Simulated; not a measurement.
## Electronic structure of C₂H₂ClFSi in real space

```yaml
atoms:
  - { symbol: F, position_ang: [1.1189, -1.3097, 1.5199] }
  - { symbol: C, position_ang: [0.4762, -0.5758, 0.6436] }
  - { symbol: C, position_ang: [-0.5203, -0.7440, -0.2264] }
  - { symbol: Cl, position_ang: [-1.5682, -1.9813, -0.7428] }
  - { symbol: Si, position_ang: [0.1367, 0.9742, -0.2558] }
  - { symbol: H, position_ang: [-0.5994, 2.1084, 0.3723] }
  - { symbol: H, position_ang: [1.0174, 1.4600, -1.3565] }
```

The calculation used UKS PBE0/def2-SVP.

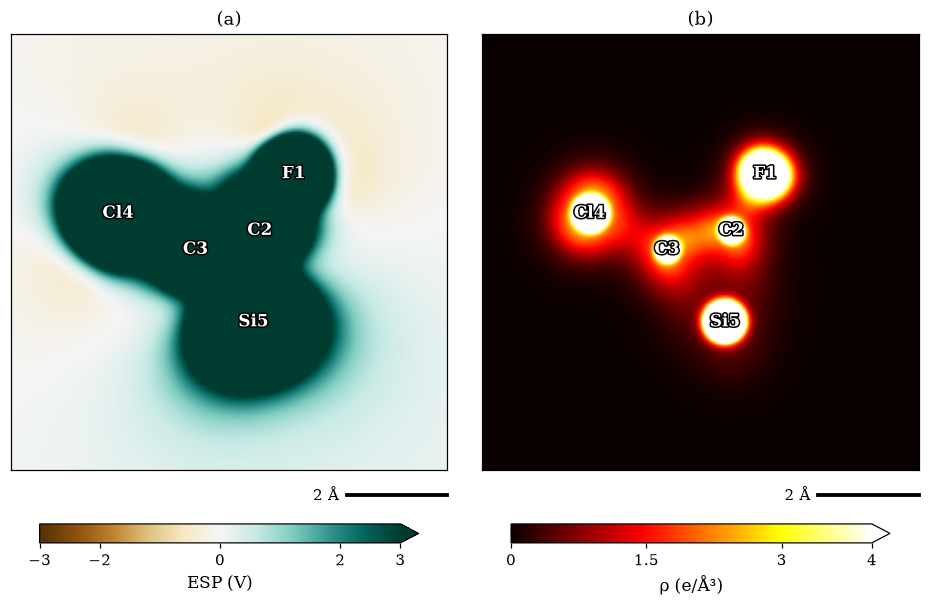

Figure 1. (a) molecular electrostatic potential; (b) electron density on the plane of atoms F1, C2 and C3.

**What does the map show?**

The section cuts through F, C, Cl and Si sites.
C–F (1.31 Å): ρ is about 2.5 e/Å³ halfway.
C–C (1.33 Å): ρ at the midpoint is about 2.2 e/Å³.
C–Cl (1.70 Å): ρ is about 1.5 e/Å³ halfway.
C–Si (1.82 Å): the density is about 0.86 e/Å³ at the midpoint.
In this plane, outside the dense part of the molecule, the potential is most negative (−0.6 V) near F1.

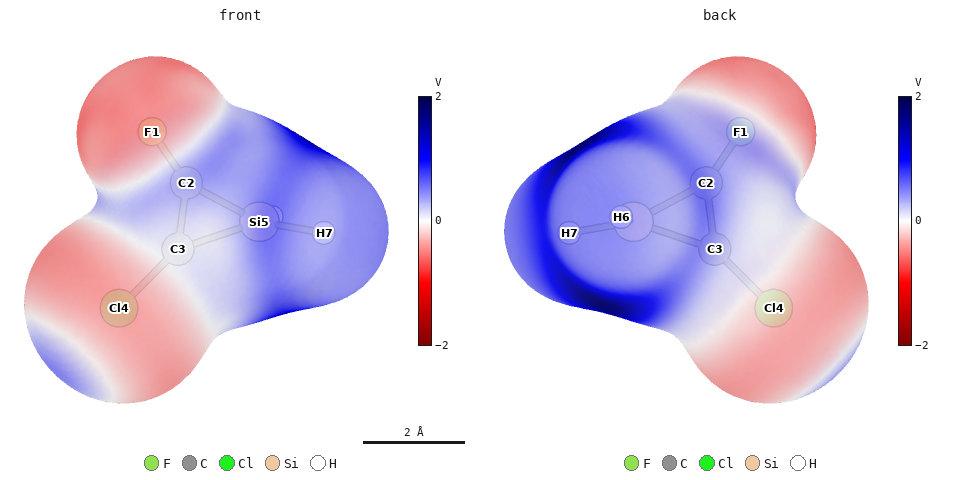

Figure 2. The molecular electrostatic potential painted on the density surface at 0.002 e/bohr³, seen from the front and from behind; red is negative and blue positive.

**Describe the electrostatic potential map.**

The most negative region (about −0.5 V) lies over F1, the most positive (about +1.8 V) over Si5. Cl4 shows a σ-hole: about +0.5 V at the tip opposite its bond, against about −0.4 V on its flanks.

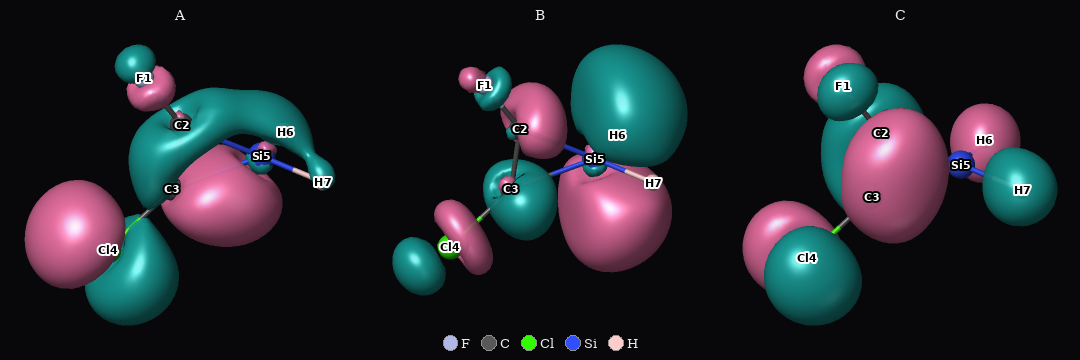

Figure 3. Three frontier orbitals at ±0.1 Å⁻³ᐟ² (teal and pink are the two phases), in no order.

**Order the three orbitals by energy and name them.**

A is the HOMO−1 (−8.24 eV). Its weight (Hirshfeld) is mainly on Cl4 (about 50 %), C3 (about 20 %), Si5 (about 20 %) and C2 (about 5 %). C is the HOMO (−7.63 eV). It lies mainly on Cl4 (about 30 %), C2 (about 25 %), C3 (about 20 %) and F1 (about 10 %). B is the LUMO (−0.47 eV). By Hirshfeld shares it lies mainly on Si5 (about 60 %), C3 (about 10 %), C2 (about 10 %) and Cl4 (about 5 %).

**What is the HOMO–LUMO gap?**

7.16 eV between the orbital energies.

Run time: the PBE0/def2-SVP relaxation behind this (7 atoms in its input) needed 30 s of wall time on 2 threads of Arm Neoverse V1, with a peak memory of 0.25 GiB. Launch command: `dft run input.yaml --threads 2 --pin off --max-ram 3072MiB --backend cpu --events-out ev --progress --plain --runs-dir out`. The host was shared, and the program was a development build.
